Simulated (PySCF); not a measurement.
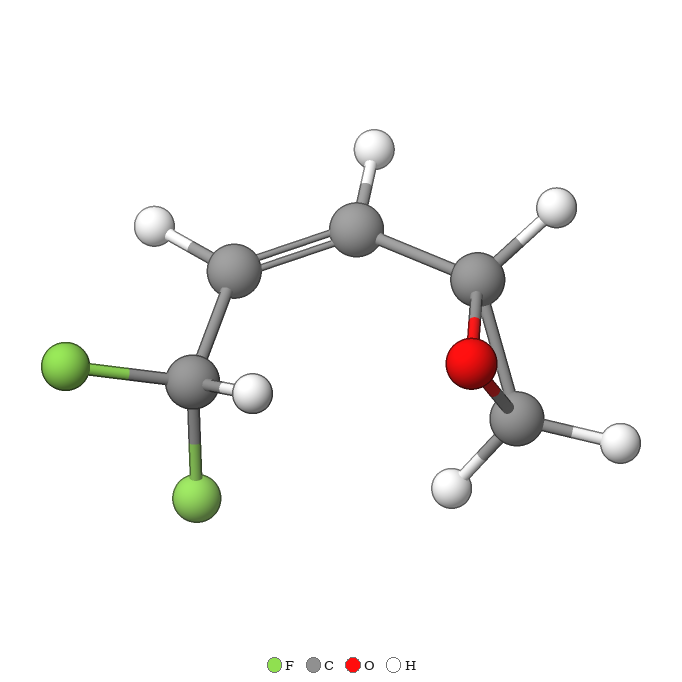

The geometry was computed by an optimisation with GFN2-xTB. No frequency run is at hand to confirm it as a minimum.

Give the structural formula.

SMILES: FC(F)/C=C\[C@@H]1CO1

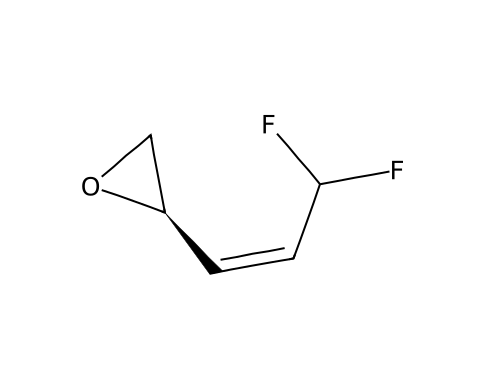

Time and hardware: the B3LYP/pcJ-1 indirect spin-spin coupling run behind this (14 atoms in its input) took 70 s of wall time on one thread (processor not recorded).
